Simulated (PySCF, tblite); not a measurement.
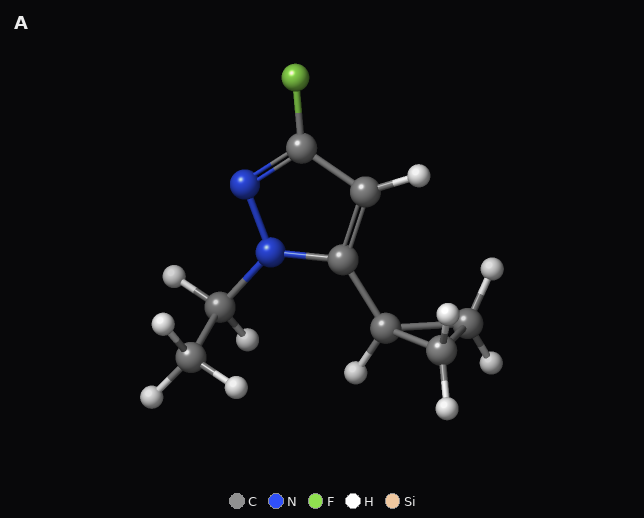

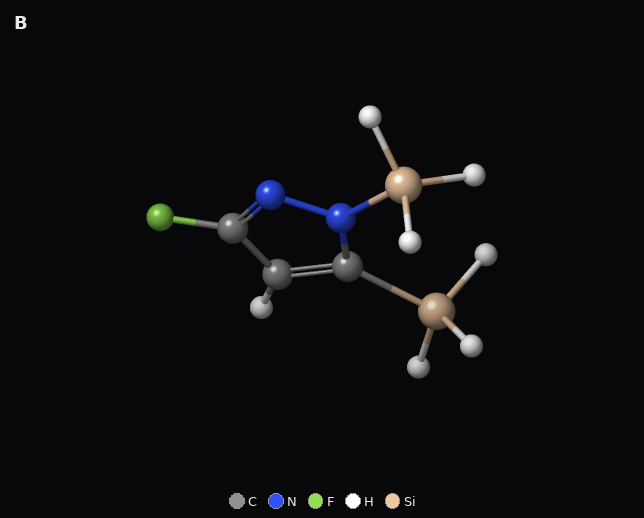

Two related species, optimised with GFN2-xTB; properties computed with PySCF 2.14.0. Both: charge 0, singlet.

### Identify both.

A is C8H11FN2 (CCn1nc(F)cc1C1CC1), B is C3H7FN2Si2 (Fc1cc([SiH3])n([SiH3])n1).

Compare them. With PBE0/pcSseg-1: dipole moment (D), HOMO–LUMO gap (eV), HOMO energy (Kohn–Sham orbital) (eV), shielding of F (ppm), Hirshfeld charge of F (e), IAO charge of F (e). With GFN2-xTB: mean F–C length (Å).

```
                            quantity      A      B
                   dipole moment (D)   4.54   3.22
                  HOMO–LUMO gap (eV)   7.11   6.89
HOMO energy (Kohn–Sham orbital) (eV)  −6.67  −7.45
                shielding of F (ppm)  313.9  311.7
           Hirshfeld charge of F (e)  −0.08  −0.08
                 IAO charge of F (e)  −0.26  −0.25
                 mean F–C length (Å)  1.331  1.331
```

Each is one conformer, and GFN2-xTB frequency runs at these geometries show minima.

The geometry is semi-empirical. Around Si such bond lengths and angles can be off by a tenth of an ångström or more and by several degrees, and values that hang on the shape move with them.

Wall time of the runs with 15 to 22 atoms in the input: PBE0/pcSseg-1 NMR shielding in PySCF (2 runs), 27 to 66 s each. They ran on one thread of Arm Neoverse V2 or Intel Xeon Platinum 8488C. The times give a sense of scale. The hosts were shared with other jobs.
